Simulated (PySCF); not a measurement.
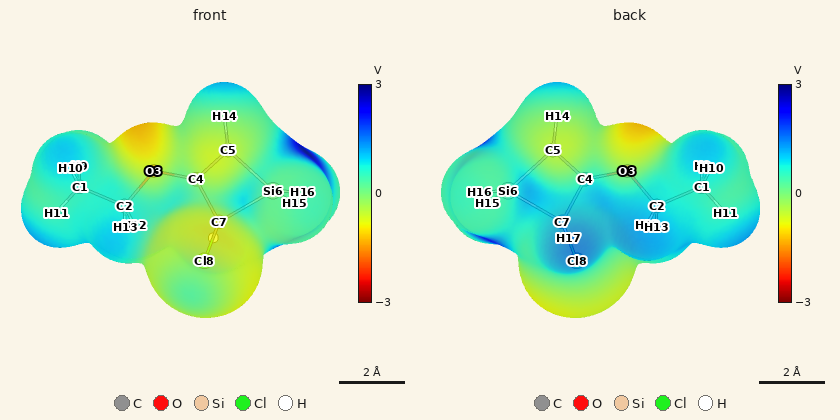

Figure 1: C$_{5}$H$_{9}$ClOSi. The molecular electrostatic potential painted on the density surface at 0.004 e/bohr³, seen from the front and from behind; red is negative and blue positive.

Geometry: GFN2-xTB.

All numbers below come from wB97X-D/def2-SVPD, SCF density, gas phase (PySCF).

```yaml
atoms:
  - { symbol: C, position_ang: [2.8360, -0.0543, 0.9173] }
  - { symbol: C, position_ang: [1.5529, -0.3752, 0.1694] }
  - { symbol: O, position_ang: [0.5841, 0.6014, 0.5299] }
  - { symbol: C, position_ang: [-0.6698, 0.4615, 0.0994] }
  - { symbol: C, position_ang: [-1.7086, 1.2911, 0.3449] }
  - { symbol: Si, position_ang: [-2.9520, 0.3007, -0.6317] }
  - { symbol: C, position_ang: [-1.2583, -0.6530, -0.7176] }
  - { symbol: Cl, position_ang: [-0.5243, -0.8067, -2.3474] }
  - { symbol: H, position_ang: [2.6653, -0.0918, 1.9899] }
  - { symbol: H, position_ang: [3.1766, 0.9438, 0.6560] }
  - { symbol: H, position_ang: [3.6057, -0.7737, 0.6527] }
  - { symbol: H, position_ang: [1.1933, -1.3768, 0.4361] }
  - { symbol: H, position_ang: [1.7240, -0.3450, -0.9128] }
  - { symbol: H, position_ang: [-1.6764, 2.1862, 0.9393] }
  - { symbol: H, position_ang: [-3.3848, 0.7848, -1.9375] }
  - { symbol: H, position_ang: [-4.0015, -0.4432, 0.0625] }
  - { symbol: H, position_ang: [-1.1691, -1.6379, -0.2602] }
```

Which sites attract a positive test charge, and which a negative one?

Answer. A positive charge is drawn to the negative regions and a negative charge to the positive ones. The most negative region (about −1.2 V) lies over O3, the most positive (about +2.5 V) over Si6. Cl8 shows a σ-hole: about +0.4 V at the tip opposite its bond, against about −0.4 V on its flanks. O3 is a likely acceptor of a hydrogen bond.

Timing: the TDDFT wB97X-D/def2-SVPD run behind this (17 atoms in its input) took 84 s on one thread of Arm Neoverse V1, with a peak memory of 1.1 GiB. The host was shared with other jobs, which can slow a run.
